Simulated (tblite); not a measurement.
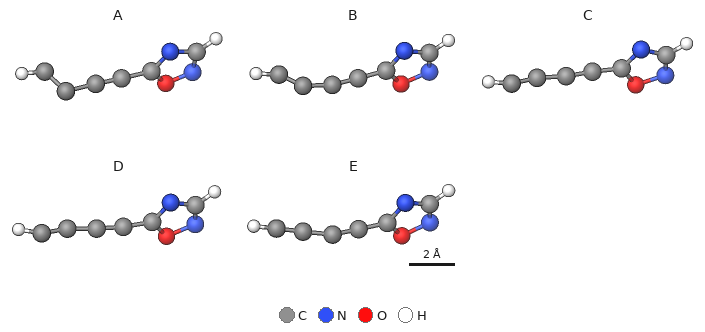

5 geometries from one relaxation of C6H2N2O (charge −1, multiplicity 2), in shuffled order. The picture is a ball-and-stick view, seen from a free direction.

Level of theory: tblite, GFN2-xTB geometry optimisation, gas phase. 

Question: Order the frames from highest to lowest energy.

Answer: A, B, E, D, C. They are steps 0, 4, 15, 28, 57, at +44.8 kcal/mol, +7.01 kcal/mol, +1.78 kcal/mol, +0.52 kcal/mol relative to the last. Over 57 geometry steps the energy falls by 44.8 kcal/mol. The largest move after the best rigid fit is that of a C atom, 0.66 Å. Largest moves by element: C 0.66 Å, H 0.41 Å, N 0.19 Å, O 0.07 Å. Near-neighbour distances that change, for instance: C–C 1.438 → 1.332 Å, C–O 1.297 → 1.401 Å, C–C 1.319 → 1.227 Å, N–O 1.312 → 1.403 Å. Among the angles between lasting bonds that change: C–C–C 119.1° → 167.5°, C–C–H 128.1° → 157.1°, N–C–N 103.6° → 117.1°.

Timing: the GFN2-xTB geometry optimisation behind this (11 atoms in its input) took 0.31 s of wall time on one thread of Arm Neoverse V1, with a peak memory of 0.17 GiB. The host was shared, so the time is rough.
